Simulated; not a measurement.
# Neighbours in HgH₂, shell by shell

HgH₂ in the tetragonal space group P4₂/mnm, with a = 5.125 Å and c = 3.347 Å. The picture shows the structure after relaxing cell and atoms with PBEsol.

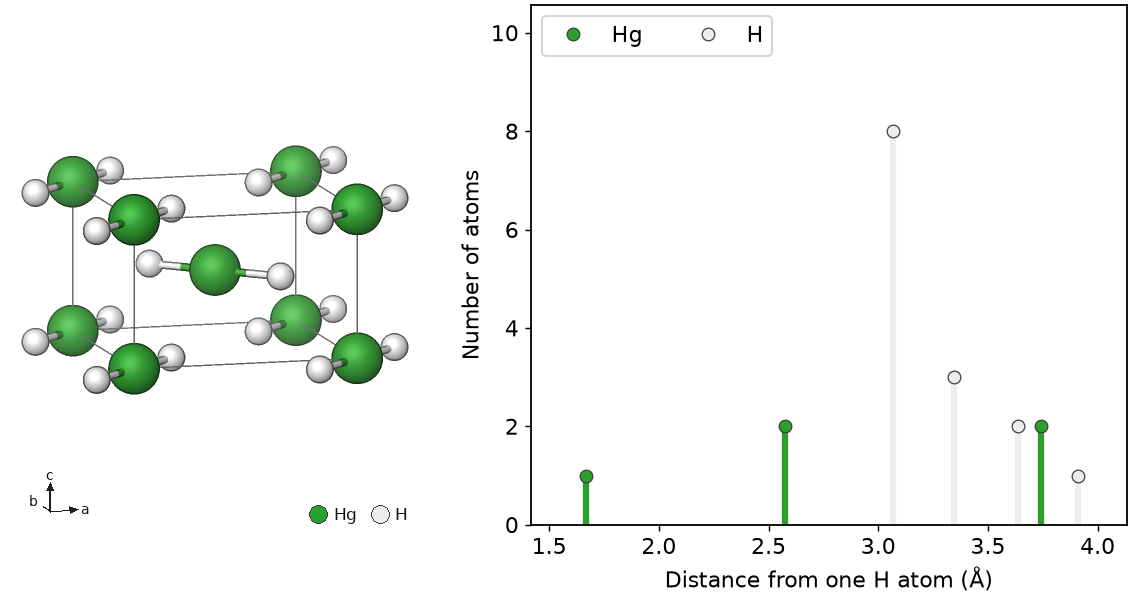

Counting outward from one H, the atoms come in shells: 1 Hg at 1.67 Å, 2 Hg at 2.57 Å, 8 H at 3.07 Å and 3 H at 3.34 Å. These are the distances at which a pair distribution function of the crystal peaks. The nearest other H atoms lie 3.07 Å away, 1.84 times as far as the first shell.

| distance (Å) | element | atoms |
| --- | --- | --- |
| 1.670 | Hg | 1 |
| 2.573 | Hg | 2 |
| 3.067 | H | 8 |
| 3.345 | H | 3 |
| 3.635 | H | 2 |
| 3.741 | Hg | 2 |
| 3.908 | H | 1 |

This arrangement was built for the calculation; it isn't taken from a measured crystal.

Run time: 3 s on 4 threads of Arm Neoverse V2, shared host (cell relaxation, PBEsol, HgH2, 6 atoms, k-mesh 6×6×8, cutoff 420 eV).
